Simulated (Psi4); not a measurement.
## BH₃O₃ (charge −1): single-point calculation

- system: BH₃O₃, charge −1, multiplicity 2
- method: HF/3-21G, UHF (Psi4 1.11)

The geometry is that of the parent species in another charge or spin state. The geometry comes from this level: PBE0-D4/def2-TZVP.

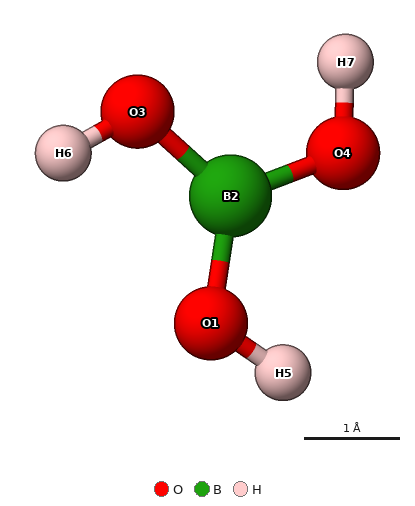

**Figure 1.** The input geometry (ball-and-stick view, seen at a tilt; atoms are numbered from 1 in the order of the input). Bond lengths as drawn: B–O 1.37 Å and H–O 0.96 Å.

The input (calc.dat)
```
memory 2200 MB

molecule geom {
  -1 2
  O
  B 1 R2
  O 2 R3 1 A3
  O 2 R4 3 A4 1 D4
  H 1 R5 2 A5 4 D5
  H 3 R6 2 A6 4 D6
  H 4 R7 2 A7 3 D7

  R2 = 1.366074
  R3 = 1.366072
  A3 = 119.99962
  R4 = 1.366066
  A4 = 120.00046
  D4 = 179.99798
  R5 = 0.959516
  A5 = 112.19657
  D5 = 0.00455
  R6 = 0.959509
  A6 = 112.19782
  D6 = -179.99761
  R7 = 0.959498
  A7 = 112.19902
  D7 = 0.00501
  symmetry c1
}

set {
  basis         3-21G
  reference     uhf
  puream        true
  e_convergence 1e-09
  d_convergence 1e-08
  scf_type      pk
  maxiter       100
}

E, wfn = energy('hf', return_wfn=True)
```

Launch command:
```bash
psi4 calc.dat calc.out -n 1
```

What the program printed
```
Psi4 1.11 release

   => Loading Basis Set <=

    Name: 3-21G
    Role: ORBITAL
    Keyword: BASIS

         ---------------------------------------------------------
                                   SCF
                              UHF Reference
                        1 Threads,   2098 MiB Core
         ---------------------------------------------------------

  ==> Geometry <==

    Molecular point group: c1
    Full point group: C1

    Geometry (in Angstrom), charge = -1, multiplicity = 2:

       Center              X                  Y                   Z               Mass
    ------------   -----------------  -----------------  -----------------  -----------------
         O            0.000008858227     0.000001738507    -1.366070085490    15.994914619570
         B            0.000008858227     0.000001738507     0.000003914510    11.009305360000
         O            0.000008858227    -1.183055846932     0.683032068190    15.994914619570
         O           -0.000032850702     1.183050551079     0.683035262026    15.994914619570
         H            0.000048087738     0.888411079742    -1.728561182103     1.007825032230
         H            0.000077237116    -1.941190414523     0.094908361961     1.007825032230
         H            0.000018100923     1.052816801294     1.633653786896     1.007825032230

  Running in c1 symmetry.

  Rotational constants: A =      0.33392  B =      0.33392  C =      0.16696 [cm^-1]
  Rotational constants: A =  10010.80871  B =  10010.73740  C =   5005.38653 [MHz]
  Nuclear repulsion =  116.439586838403159

  Charge       = -1
  Multiplicity = 2
  Electrons    = 33
  Nalpha       = 17
  Nbeta        = 16

  ==> Algorithm <==

  SCF Algorithm Type is PK.
  DIIS enabled.
  MOM disabled.
  Fractional occupation disabled.
  Guess Type is SAD.
  Energy threshold   = 1.00e-09
  Density threshold  = 1.00e-08
  Integral threshold = 1.00e-12

  ==> Primary Basis <==

  Basis Set: 3-21G
    Blend: 3-21G
    Number of shells: 26
    Number of basis functions: 42
    Number of Cartesian functions: 42
    Spherical Harmonics?: true
    Max angular momentum: 1

  ==> Integral Setup <==

  Using in-core PK algorithm.
   Calculation information:
      Number of atoms:                   7
      Number of AO shells:              26
      Number of primitives:             45
      Number of atomic orbitals:        42
      Number of basis functions:        42

      Integral cutoff                 1.00e-12
      Number of threads:                 1

  Performing in-core PK
  Using 816312 doubles for integral storage.
  We computed 55226 shell quartets total.
  Whereas there are 61776 unique shell quartets.

  ==> DiskJK: Disk-Based J/K Matrices <==

    J tasked:                  Yes
    K tasked:                  Yes
    wK tasked:                  No
    Memory [MiB]:             1573
    Schwarz Cutoff:          1E-12

  Minimum eigenvalue in the overlap matrix is 5.8594111248E-02.
  Reciprocal condition number of the overlap matrix is 1.6401032359E-02.
    Using symmetric orthogonalization.

  ==> Pre-Iterations <==

  SCF Guess: Superposition of Atomic Densities via on-the-fly atomic UHF (no occupation information).

   -------------------------
    Irrep   Nso     Nmo
   -------------------------
     A         42      42
   -------------------------
    Total      42      42
   -------------------------

  ==> Iterations <==

                        Total Energy        Delta E     RMS |[F,P]|

   @UHF iter SAD:  -248.72442026128314   -2.48724e+02   0.00000e+00
   @UHF iter   1:  -249.36920270841995   -6.44782e-01   1.59537e-02 ADIIS/DIIS
   @UHF iter   2:  -249.52396785020261   -1.54765e-01   8.06957e-03 ADIIS/DIIS
   @UHF iter   3:  -249.55676738011493   -3.27995e-02   8.69137e-04 ADIIS/DIIS
   @UHF iter   4:  -249.55801927259139   -1.25189e-03   2.20703e-04 ADIIS/DIIS
   @UHF iter   5:  -249.55810419833998   -8.49257e-05   5.64197e-05 DIIS
   @UHF iter   6:  -249.55811122065268   -7.02231e-06   1.61691e-05 DIIS
   @UHF iter   7:  -249.55811187918144   -6.58529e-07   4.47754e-06 DIIS
   @UHF iter   8:  -249.55811193092541   -5.17440e-08   8.30092e-07 DIIS
   @UHF iter   9:  -249.55811193302480   -2.09940e-09   2.66331e-07 DIIS
   @UHF iter  10:  -249.55811193342350   -3.98700e-10   1.21254e-07 DIIS
   @UHF iter  11:  -249.55811193357300   -1.49498e-10   1.07877e-07 DIIS
   @UHF iter  12:  -249.55811193367467   -1.01664e-10   1.06701e-07 DIIS
   @UHF iter  13:  -249.55811193376434   -8.96705e-11   1.07589e-07 DIIS
   @UHF iter  14:  -249.55811193330703    4.57305e-10   1.01045e-07 DIIS
   @UHF iter  15:  -249.55811193174446    1.56257e-09   6.99240e-08 DIIS
   @UHF iter  16:  -249.55811193079691    9.47551e-10   2.95883e-08 DIIS
   @UHF iter  17:  -249.55811193070633    9.05800e-11   6.90027e-09 DIIS
  Energy and wave function converged.

  ==> Post-Iterations <==

   @Spin Contamination Metric:   5.376971062E-03
   @S^2 Expected:                7.500000000E-01
   @S^2 Observed:                7.553769711E-01
   @S   Expected:                5.000000000E-01
   @S   Observed:                5.000000000E-01

    Orbital Energies [Eh]
    ---------------------

    Alpha Occupied:

       1A    -20.155481     2A    -20.155481     3A    -20.155480
       4A     -7.255293     5A     -1.104679     6A     -1.051187
       7A     -1.051182     8A     -0.481209     9A     -0.428853
      10A     -0.428846    11A     -0.332444    12A     -0.261530
      13A     -0.261526    14A     -0.259728    15A     -0.242475
      16A     -0.242473    17A      0.223445

    Alpha Virtual:

      18A      0.476472    19A      0.534612    20A      0.534612
      21A      0.656380    22A      0.762178    23A      0.762181
      24A      0.889121    25A      1.192244    26A      1.192253
      27A      1.313032    28A      1.556237    29A      1.556248
      30A      1.557533    31A      2.047170    32A      2.047172
      33A      2.179126    34A      2.241019    35A      2.241025
      36A      2.266498    37A      2.399537    38A      2.428883
      39A      2.428887    40A      3.695533    41A      3.748861
      42A      3.748863

    Beta Occupied:

       1A    -20.150443     2A    -20.150442     3A    -20.150442
       4A     -7.243009     5A     -1.090841     6A     -1.039992
       7A     -1.039988     8A     -0.462149     9A     -0.425321
      10A     -0.425314    11A     -0.278243    12A     -0.259911
      13A     -0.259908    14A     -0.252666    15A     -0.192354
      16A     -0.192352

    Beta Virtual:

      17A      0.489643    18A      0.537809    19A      0.537810
      20A      0.602680    21A      0.726788    22A      0.774434
      23A      0.774437    24A      0.989409    25A      1.204909
      26A      1.204919    27A      1.347221    28A      1.558313
      29A      1.558322    30A      1.558335    31A      2.084407
      32A      2.084409    33A      2.181500    34A      2.243550
      35A      2.243555    36A      2.295664    37A      2.402878
      38A      2.432087    39A      2.432091    40A      3.711748
      41A      3.754631    42A      3.754633

    Final Occupation by Irrep:
              A
    DOCC [    16 ]
    SOCC [     1 ]
    NA   [    17 ]
    NB   [    16 ]

  @UHF Final Energy:  -249.55811193070633

   => Energetics <=

    Nuclear Repulsion Energy =            116.4395868384031587
    One-Electron Energy =                -584.7376023807396450
    Two-Electron Energy =                 218.7399036116301545
    Total Energy =                       -249.5581119307063318

  UHF NO Occupations:
  HONO-2 :   15  A 1.9995327
  HONO-1 :   16  A 1.9984997
  HONO-0 :   17  A 1.0000000
  LUNO+0 :   18  A 0.0015003
  LUNO+1 :   19  A 0.0004673
  LUNO+2 :   20  A 0.0002117
  LUNO+3 :   21  A 0.0002117

Computation Completed

Properties will be evaluated at   0.000000,   0.000000,   0.000000 [a0]

Properties computed using the SCF density matrix

 Multipole Moments:

 ------------------------------------------------------------------------------------
     Multipole            Electronic (a.u.)      Nuclear  (a.u.)        Total (a.u.)
 ------------------------------------------------------------------------------------

 L = 1.  Multiply by 2.5417464519 to convert [e a0] to [Debye]
 Dipole X            :          0.0006206            0.0001259            0.0007465
 Dipole Y            :         -0.0000049            0.0000334            0.0000285
 Dipole Z            :          0.0000338           -0.0000028            0.0000310
 Magnitude           :                                                    0.0007477

 ------------------------------------------------------------------------------------

	total time  =          0 seconds =       0.00 minutes

    Psi4 run time: 0:00:00.47
```

Summary

```json
{"quantity": "outcome", "value": "converged"}
{"quantity": "total energy", "value": "−249.558112 hartree"}
{"quantity": "basis functions", "value": "42"}
{"quantity": "⟨S²⟩", "value": "0.755"}
{"quantity": "hardware", "value": "1 thread of Intel Xeon (Granite Rapids), 12 GiB of memory available, shared host"}
{"quantity": "wall time", "value": "1.2 s"}
{"quantity": "peak memory", "value": "0.18 GiB"}
```

Remarks

Further notes kept with the run: unbound anion.
